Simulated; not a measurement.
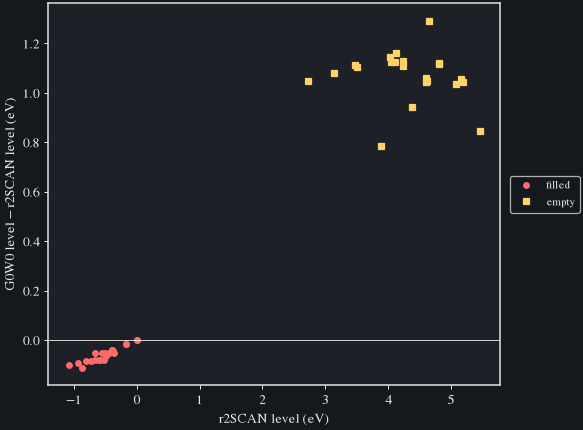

Change of each level from r2SCAN to G0W0 against its r2SCAN energy, both sets counted from their own valence top.

System: Sr2SeS (ordered alloy on rocksalt lattice), space group R-3m, 4 atoms in the primitive cell, relaxed with r2SCAN; a = 4.353 Å, c = 21.347 Å (hexagonal axes). Starting point: r2SCAN, built-in PAW set, no spin polarisation, no spin-orbit coupling, 4×4×4 k mesh, 500 eV cutoff, fixed occupations. Many-body step: G0W0 with empty bands 189, screening cutoff 80 eV and frequency treatment contour deformation.

By how much does the gap open?

Answer. Over the k points that were corrected, the smallest gap goes from 2.72 eV in r2SCAN (Γ to F) to 3.76 eV in G0W0 (Γ to F), a change of +1.04 eV (+39 %).

What are the quasiparticle weights at the band edges?

Answer. The quasiparticle weight (renormalisation factor) lies between 0.78 and 0.82 for the top filled and first empty levels.

Is the correction a rigid shift of the empty levels?

Answer. Counted from the valence top, the lowest empty level moves by +1.04 eV at F, +0.78 eV at Γ and +1.15 eV at L; over the 11 points that were corrected the shifts run from +0.78 to +1.16 eV: a spread of 0.38 eV on a mean of 1.06 eV, so one scissor shift doesn't describe this level. Only two empty levels a point were corrected, so a higher one could drop under them. The top filled level also moves against the valence top, by −0.08 eV at (0.25, −0.50, −0.25).

| k point | r2SCAN direct gap (eV) | G0W0 direct gap (eV) |
| --- | --- | --- |
| F | 3.24 | 4.37 |
| Γ | 3.89 | 4.67 |
| L | 4.69 | 5.92 |

The k mesh is coarse (spacing up to 0.42 Å⁻¹), so the values aren't converged. Spin-orbit coupling is left out, which matters for Se. The PAW data sets were made with another functional. The cell was built by a generator and needn't be a form met in nature. Bands, cutoffs and mesh are finite, so these values aren't at the basis limit.

Cost: the run behind this (4 atoms in its input) took 3.1 min (wall time) on 2 threads of Arm Neoverse V1, with a peak memory of 1.2 GiB. The command was `dft run input.yaml --threads 2 --pin off --max-ram 3686MiB --backend cpu --events-out ev --progress --plain --runs-dir out`. The host was shared with other jobs. The program was a development build.
